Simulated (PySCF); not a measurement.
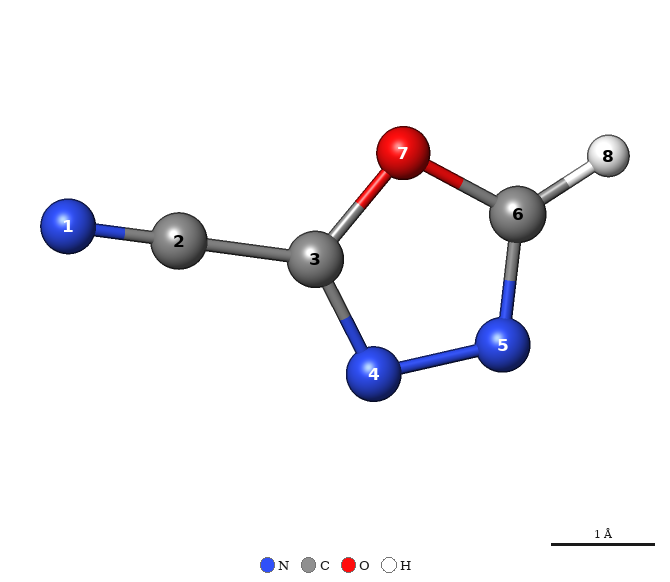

Numbered structure. The geometry was computed by an optimisation with GFN2-xTB. No frequency run is at hand to confirm it as a minimum.

Q: How are the neighbours of atom 2 arranged?

A: C2 has 2 neighbours (N1 at 1.14, C3 at 1.41 Å); the arrangement is linear.

Q: What is the geometry at C3?

A: C3 has 3 neighbours (C2 at 1.41, N4 at 1.30, O7 at 1.35 Å); the arrangement is trigonal planar.

Q: How are the neighbours of atom 5 arranged?

A: N5 has 2 neighbours (N4 at 1.33, C6 at 1.29 Å); the arrangement is bent.

Q: Describe the coordination of atom 4.

A: N4 has 2 neighbours (C3 at 1.30, N5 at 1.33 Å); the arrangement is bent.

Q: What is the dihedral angle N4–C3–O7–C6?

A: 0° in size, that is syn (eclipsed).

The TDDFT CAM-B3LYP/def2-SVPD run behind this (8 atoms in its input) took 45 s of wall time on one thread (processor not recorded).
